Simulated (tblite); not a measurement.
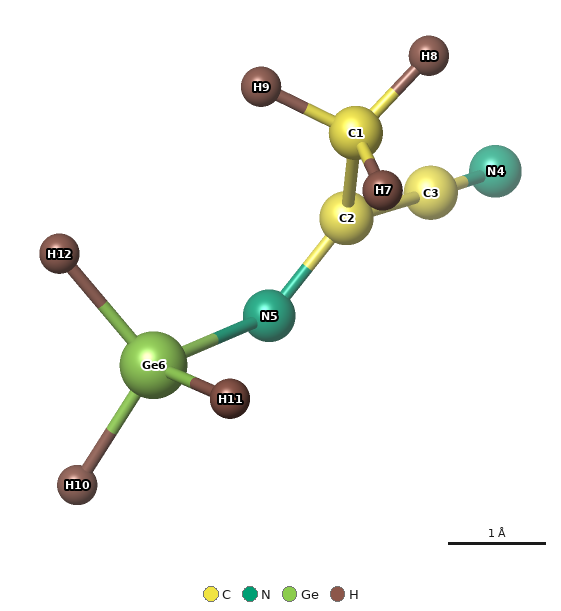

Figure 1. The input geometry (ball-and-stick view, seen at a tilt; atoms are numbered from 1 in the order of the input). Sticks mark near contacts.

C3H6GeN2: geometry relaxation

C3H6GeN2, computed with GFN2-xTB geometry optimisation, gas phase (tblite 0.8.0).

## Log
```
step      E/eV     max force
  0    -467.38408    1.833
  1    -467.44182    1.279
  2    -467.47952    1.241
  3    -467.49504    1.941
  4    -467.53584    0.489
  5    -467.54418    0.393
  6    -467.55051    0.201
  7    -467.55316    0.189
  8    -467.55735    0.163
  9    -467.56066    0.157
 10    -467.56388    0.169
 11    -467.56602    0.125
 12    -467.56733    0.090
 13    -467.56800    0.068
 14    -467.56841    0.063
 15    -467.56877    0.057
 16    -467.56924    0.074
 17    -467.56990    0.106
 18    -467.57078    0.108
 19    -467.57185    0.087
 20    -467.57305    0.109
 21    -467.57426    0.116
 22    -467.57539    0.100
 23    -467.57632    0.076
 24    -467.57694    0.075
 25    -467.57727    0.044
 26    -467.57743    0.033
 27    -467.57755    0.029
 28    -467.57769    0.047
 29    -467.57786    0.050
 30    -467.57802    0.032
 31    -467.57812    0.020
 32    -467.57817    0.018
 33    -467.57821    0.023
 34    -467.57826    0.019
 35    -467.57831    0.022
 36    -467.57837    0.022
 37    -467.57842    0.027
 38    -467.57846    0.022
 39    -467.57849    0.010
 40    -467.57850    0.009
 41    -467.57851    0.010
 42    -467.57852    0.010
 43    -467.57853    0.009
 44    -467.57854    0.009
 45    -467.57855    0.011
 46    -467.57857    0.012
 47    -467.57858    0.008
 48    -467.57858    0.007
 49    -467.57858    0.006
 50    -467.57858    0.006
 51    -467.57859    0.005
 52    -467.57859    0.002
 53    -467.50115    1.639
 54    -467.49619    3.948
 55    -467.57176    0.505
 56    -467.57722    0.308
 57    -467.57966    0.183
 58    -467.58015    0.063
 59    -467.58032    0.045
 60    -467.58046    0.034
 61    -467.58053    0.027
 62    -467.58057    0.016
 63    -467.58059    0.014
 64    -467.58061    0.013
 65    -467.58062    0.016
 66    -467.58064    0.015
 67    -467.58066    0.014
 68    -467.58067    0.014
 69    -467.58069    0.016
 70    -467.58070    0.010
 71    -467.58071    0.010
 72    -467.58073    0.012
 73    -467.58075    0.025
 74    -467.58080    0.036
 75    -467.58085    0.036
 76    -467.58091    0.022
 77    -467.58096    0.021
 78    -467.58101    0.022
 79    -467.58108    0.032
 80    -467.58116    0.030
 81    -467.58125    0.029
 82    -467.58134    0.026
 83    -467.58144    0.031
 84    -467.58154    0.036
 85    -467.58161    0.023
 86    -467.58166    0.020
 87    -467.58171    0.018
 88    -467.58177    0.032
 89    -467.58186    0.035
 90    -467.58197    0.031
 91    -467.58208    0.040
 92    -467.58220    0.050
 93    -467.58237    0.054
 94    -467.58269    0.049
 95    -467.58295    0.050
 96    -467.58327    0.052
 97    -467.58360    0.061
 98    -467.57881    0.337
 99    -467.58407    0.064
100    -467.58433    0.046
101    -467.58442    0.164
102    -467.58516    0.047
103    -467.58547    0.047
104    -467.58441    0.261
105    -467.58661    0.043
106    -467.58708    0.041
107    -467.58747    0.158
108    -467.58809    0.050
109    -467.58836    0.049
110    -467.58915    0.085
111    -467.58955    0.050
112    -467.58986    0.037
113    -467.59010    0.028
114    -467.59029    0.045
115    -467.59047    0.054
116    -467.59067    0.056
117    -467.59092    0.049
118    -467.59127    0.066
119    -467.59173    0.164
120    -467.59202    0.253
121    -467.59191    0.144
122    -467.59276    0.280
123    -467.59312    0.043
124    -467.59321    0.024
125    -467.59329    0.017
126    -467.59331    0.015
127    -467.59333    0.014
128    -467.59334    0.008
129    -467.59335    0.007
130    -467.59336    0.009
131    -467.59337    0.010
132    -467.59338    0.008
133    -467.59339    0.010
134    -467.59341    0.011
135    -467.59343    0.013
136    -467.59346    0.014
137    -467.59349    0.013
138    -467.59351    0.011
139    -467.59353    0.008
140    -467.59354    0.006
141    -467.59354    0.009
142    -467.59355    0.005
143    -467.59355    0.004
144    -467.59356    0.003
145    -467.59356    0.003
```

## Trajectory as extended XYZ (Å, eV, eV/Å), 12 frames, from step=0 to step=145
```
12
Properties=species:S:1:pos:R:3:forces:R:3 step=0 energy=-467.38408
C     0.7911    1.0102    0.4933    0.6690   0.6350   0.2010
C     0.8828   -0.3129   -0.2062   -1.5040  -1.0320  -0.1770
C     2.1977   -0.8465   -0.5097   -0.6250   0.2280  -0.0060
N     3.2345   -1.2581   -0.7762   -0.2680   0.1300   0.1300
N    -0.1602   -1.0174   -0.5131    1.0560   0.8530   0.2800
Ge   -1.9398   -0.5125   -0.2013    0.0550  -0.0680   0.0480
H     0.2688    0.8951    1.4668    0.2110  -0.0040  -0.6280
H     1.7953    1.4490    0.6861   -0.5960  -0.2740  -0.1220
H     0.2170    1.7204   -0.1389    0.2340  -0.4440   0.3770
H    -2.8913   -1.6127   -0.7289    0.6240   0.4420   0.1940
H    -2.1578   -0.3376    1.3239    0.0580  -0.0220  -0.5760
H    -2.2368    0.8223   -0.9218    0.0860  -0.4450   0.2790
12
Properties=species:S:1:pos:R:3:forces:R:3 step=13 energy=-467.56800
C     0.8101    1.0137    0.4930    0.0400   0.0330   0.0160
C     0.8153   -0.3190   -0.1946   -0.0010  -0.0070  -0.0190
C     2.1109   -0.8355   -0.5109    0.0000   0.0000   0.0080
N     3.1632   -1.2192   -0.7482    0.0410  -0.0220  -0.0150
N    -0.2001   -0.9996   -0.5101   -0.0610   0.0000   0.0090
Ge   -1.9318   -0.5068   -0.1934    0.0020  -0.0020  -0.0110
H     0.2954    0.9085    1.4492   -0.0060   0.0210   0.0010
H     1.8125    1.3968    0.6580    0.0650   0.0200   0.0070
H     0.2443    1.7173   -0.1199   -0.0010   0.0090   0.0200
H    -2.7456   -1.6210   -0.7406   -0.0020  -0.0130  -0.0040
H    -2.1490   -0.3258    1.2789   -0.0390  -0.0100  -0.0250
H    -2.2241    0.7899   -0.8874   -0.0380  -0.0290   0.0130
12
Properties=species:S:1:pos:R:3:forces:R:3 step=26 energy=-467.57743
C     0.8619    1.0372    0.5023    0.0060  -0.0070   0.0000
C     0.8136   -0.2985   -0.1851    0.0060   0.0170  -0.0050
C     2.0990   -0.8409   -0.5124   -0.0150  -0.0110  -0.0010
N     3.1457   -1.2373   -0.7551   -0.0230  -0.0050  -0.0030
N    -0.2188   -0.9575   -0.4884    0.0220   0.0140   0.0070
Ge   -1.9665   -0.5230   -0.2020   -0.0050  -0.0020   0.0050
H     0.3611    0.9486    1.4674   -0.0080   0.0210  -0.0030
H     1.8814    1.3856    0.6494    0.0010  -0.0020  -0.0010
H     0.3102    1.7607   -0.0999   -0.0050  -0.0040   0.0170
H    -2.7094   -1.6777   -0.7690    0.0000   0.0050  -0.0020
H    -2.2503   -0.3541    1.2587    0.0130  -0.0230   0.0170
H    -2.3266    0.7563   -0.8920    0.0090  -0.0020  -0.0320
12
Properties=species:S:1:pos:R:3:forces:R:3 step=39 energy=-467.57849
C     0.8689    1.0474    0.5079    0.0010   0.0060   0.0020
C     0.8126   -0.2872   -0.1801    0.0000  -0.0020   0.0090
C     2.0905   -0.8428   -0.5127    0.0030   0.0060  -0.0020
N     3.1271   -1.2587   -0.7656   -0.0020  -0.0080  -0.0020
N    -0.2199   -0.9458   -0.4825   -0.0010  -0.0030  -0.0060
Ge   -1.9711   -0.5283   -0.2042    0.0090   0.0040   0.0010
H     0.3704    0.9662    1.4749   -0.0050  -0.0040  -0.0040
H     1.8911    1.3893    0.6511    0.0060   0.0010   0.0010
H     0.3198    1.7750   -0.0911   -0.0080  -0.0020  -0.0010
H    -2.7041   -1.6876   -0.7754    0.0050  -0.0020  -0.0010
H    -2.2528   -0.3725    1.2583   -0.0050   0.0020   0.0030
H    -2.3314    0.7443   -0.9068   -0.0030   0.0020   0.0010
12
Properties=species:S:1:pos:R:3:forces:R:3 step=52 energy=-467.57859
C     0.8681    1.0490    0.5088    0.0000   0.0000   0.0000
C     0.8146   -0.2856   -0.1790    0.0010   0.0010   0.0000
C     2.0912   -0.8432   -0.5134    0.0000   0.0000   0.0000
N     3.1235   -1.2676   -0.7699   -0.0010   0.0000   0.0000
N    -0.2176   -0.9446   -0.4824    0.0010   0.0010   0.0010
Ge   -1.9686   -0.5275   -0.2037   -0.0020  -0.0010   0.0000
H     0.3676    0.9663    1.4746    0.0000  -0.0010   0.0000
H     1.8894    1.3933    0.6534    0.0000   0.0000   0.0000
H     0.3171    1.7747   -0.0909    0.0000   0.0000  -0.0010
H    -2.6982   -1.6884   -0.7760    0.0000   0.0000   0.0000
H    -2.2540   -0.3715    1.2584    0.0000   0.0000   0.0000
H    -2.3320    0.7446   -0.9059    0.0000   0.0000   0.0000
12
Properties=species:S:1:pos:R:3:forces:R:3 step=65 energy=-467.58062
C     0.8686    1.0478    0.5096    0.0020   0.0000  -0.0010
C     0.8127   -0.2833   -0.1840   -0.0020  -0.0060   0.0000
C     2.0904   -0.8434   -0.5124    0.0010   0.0080   0.0020
N     3.1234   -1.2664   -0.7683   -0.0060  -0.0020   0.0030
N    -0.2186   -0.9439   -0.4862   -0.0110   0.0110   0.0020
Ge   -1.9714   -0.5281   -0.2067    0.0080  -0.0010  -0.0030
H     0.6384    0.8971    1.5655    0.0050  -0.0010   0.0000
H     1.8487    1.5112    0.4231    0.0050  -0.0030  -0.0060
H     0.1049    1.7021    0.0878   -0.0040   0.0010   0.0050
H    -2.6998   -1.6950   -0.7676    0.0010  -0.0040  -0.0030
H    -2.2531   -0.3599    1.2545    0.0000   0.0000   0.0000
H    -2.3417    0.7363   -0.9201    0.0010  -0.0030   0.0000
12
Properties=species:S:1:pos:R:3:forces:R:3 step=79 energy=-467.58108
C     0.8769    1.0537    0.5113    0.0020  -0.0030   0.0020
C     0.8079   -0.2765   -0.1836    0.0130   0.0080  -0.0020
C     2.0831   -0.8451   -0.5066    0.0020   0.0080   0.0050
N     3.1151   -1.2751   -0.7545    0.0070  -0.0090  -0.0040
N    -0.2255   -0.9322   -0.4872    0.0200  -0.0080  -0.0080
Ge   -1.9790   -0.5310   -0.2148   -0.0300   0.0050   0.0110
H     0.6841    0.8954    1.5735   -0.0020   0.0090   0.0010
H     1.8534    1.5192    0.3964   -0.0020  -0.0010  -0.0060
H     0.0993    1.7095    0.1182   -0.0060  -0.0200   0.0060
H    -2.6948   -1.7077   -0.7750    0.0070   0.0190   0.0000
H    -2.2621   -0.3668    1.2470   -0.0060   0.0020  -0.0070
H    -2.3560    0.7310   -0.9295   -0.0060  -0.0100   0.0020
12
Properties=species:S:1:pos:R:3:forces:R:3 step=92 energy=-467.58220
C     0.8941    1.0624    0.5205    0.0040   0.0040   0.0060
C     0.8087   -0.2664   -0.1740   -0.0130   0.0040  -0.0300
C     2.0778   -0.8542   -0.4902    0.0090  -0.0070   0.0160
N     3.1021   -1.3066   -0.7303   -0.0100   0.0070  -0.0040
N    -0.2303   -0.9068   -0.4895   -0.0150  -0.0140   0.0200
Ge   -1.9935   -0.5290   -0.2300    0.0410   0.0000  -0.0120
H     0.8134    0.8960    1.5969   -0.0140   0.0180  -0.0390
H     1.8408    1.5599    0.3175   -0.0200  -0.0060  -0.0050
H     0.0609    1.6888    0.1992    0.0100  -0.0130   0.0470
H    -2.6740   -1.7201   -0.8017   -0.0090   0.0030   0.0080
H    -2.2975   -0.3689    1.2277    0.0030  -0.0060  -0.0010
H    -2.3997    0.7193   -0.9510    0.0140   0.0090  -0.0050
12
Properties=species:S:1:pos:R:3:forces:R:3 step=105 energy=-467.58661
C     0.9001    1.0709    0.5319    0.0100  -0.0040   0.0080
C     0.8053   -0.2605   -0.1526   -0.0160  -0.0020  -0.0160
C     2.0694   -0.8699   -0.4521    0.0030  -0.0060  -0.0020
N     3.0770   -1.3555   -0.6973    0.0020   0.0190   0.0130
N    -0.2316   -0.9000   -0.4747   -0.0270   0.0170  -0.0010
Ge   -1.9997   -0.5197   -0.2612    0.0280  -0.0110   0.0000
H     1.0496    0.9005    1.5991    0.0190   0.0110   0.0040
H     1.7470    1.6417    0.1554   -0.0080   0.0140   0.0060
H    -0.0266    1.6280    0.3931    0.0060  -0.0250  -0.0100
H    -2.6474   -1.7233   -0.8431   -0.0420   0.0090  -0.0050
H    -2.3391   -0.3642    1.1890   -0.0020  -0.0020   0.0020
H    -2.4014    0.7263   -0.9922    0.0270  -0.0190   0.0010
12
Properties=species:S:1:pos:R:3:forces:R:3 step=118 energy=-467.59127
C     0.8997    1.0647    0.5433    0.0110   0.0330  -0.0010
C     0.8022   -0.2689   -0.1378    0.0000  -0.0020   0.0080
C     2.0697   -0.8789   -0.4295   -0.0120  -0.0010   0.0160
N     3.0822   -1.3631   -0.6577   -0.0320   0.0320   0.0090
N    -0.2356   -0.9046   -0.4641    0.0240  -0.0250  -0.0190
Ge   -2.0039   -0.5172   -0.2800   -0.0020   0.0070  -0.0010
H     1.2432    0.9216    1.5697   -0.0250  -0.0090  -0.0380
H     1.6264    1.7005    0.0368   -0.0290  -0.0200   0.0000
H    -0.0801    1.5457    0.5512    0.0580  -0.0290   0.0140
H    -2.6745   -1.7045   -0.8761    0.0170   0.0250   0.0140
H    -2.3678   -0.3550    1.1644   -0.0060  -0.0010  -0.0120
H    -2.3590    0.7340   -1.0250   -0.0040  -0.0100   0.0090
12
Properties=species:S:1:pos:R:3:forces:R:3 step=131 energy=-467.59337
C     0.8978    1.0518    0.5476    0.0020   0.0060   0.0020
C     0.7963   -0.2854   -0.1247    0.0010   0.0040  -0.0020
C     2.0704   -0.8851   -0.4030    0.0010  -0.0030  -0.0050
N     3.0974   -1.3427   -0.6199   -0.0060  -0.0030   0.0040
N    -0.2390   -0.9197   -0.4604   -0.0010  -0.0020  -0.0010
Ge   -2.0054   -0.5063   -0.2940    0.0010   0.0000   0.0000
H     1.3826    0.9358    1.5173   -0.0050   0.0040  -0.0010
H     1.5115    1.7233   -0.0529   -0.0070   0.0000   0.0030
H    -0.0970    1.4761    0.6811    0.0090  -0.0050   0.0020
H    -2.6843   -1.6826   -0.8976    0.0030   0.0000   0.0000
H    -2.3919   -0.3397    1.1437    0.0050  -0.0010  -0.0030
H    -2.3358    0.7488   -1.0419   -0.0020   0.0010   0.0000
12
Properties=species:S:1:pos:R:3:forces:R:3 step=145 energy=-467.59356
C     0.8978    1.0520    0.5514    0.0000  -0.0010   0.0000
C     0.7971   -0.2843   -0.1227    0.0010  -0.0010   0.0010
C     2.0694   -0.8902   -0.3954    0.0000   0.0000  -0.0010
N     3.0931   -1.3583   -0.6051    0.0000   0.0000   0.0000
N    -0.2380   -0.9153   -0.4656    0.0020  -0.0010   0.0000
Ge   -2.0044   -0.5027   -0.3017   -0.0020   0.0000   0.0000
H     1.4271    0.9480    1.4986    0.0010  -0.0010  -0.0010
H     1.4675    1.7382   -0.0751   -0.0010   0.0010   0.0010
H    -0.0997    1.4530    0.7276    0.0000   0.0030   0.0000
H    -2.6804   -1.6808   -0.9049    0.0000   0.0020  -0.0010
H    -2.3902   -0.3380    1.1363    0.0000   0.0000   0.0010
H    -2.3368    0.7527   -1.0481    0.0000  -0.0030   0.0000
```

This output came from the following input.

## Input
```
{"job": {"xc": "GFN2-xTB", "basis": "xTB", "kind": "relax"}, "charge": 0, "multiplicity": 1}
C      0.791100     1.010200     0.493300
C      0.882800    -0.312900    -0.206200
C      2.197700    -0.846500    -0.509700
N      3.234500    -1.258100    -0.776200
N     -0.160200    -1.017400    -0.513100
Ge    -1.939800    -0.512500    -0.201300
H      0.268800     0.895100     1.466800
H      1.795300     1.449000     0.686100
H      0.217000     1.720400    -0.138900
H     -2.891300    -1.612700    -0.728900
H     -2.157800    -0.337600     1.323900
H     -2.236800     0.822300    -0.921800
```

The first line tells a small driver script what to run in tblite; the rest is the geometry in Å.

Launched with:
```bash
OMP_NUM_THREADS=1 python <driver script> task.json out
```

## Key numbers

| quantity | value |
| --- | --- |
| outcome | converged |
| total energy | −467.5936 eV |
| hardware | 1 CPU thread, shared host |
| peak memory | 0.18 GiB |

Cost: the GFN2-xTB geometry optimisation behind this (12 atoms in its input) took 0.42 s of wall time on one thread of AMD EPYC 7B13. The machine was shared with other jobs, which can slow a run.
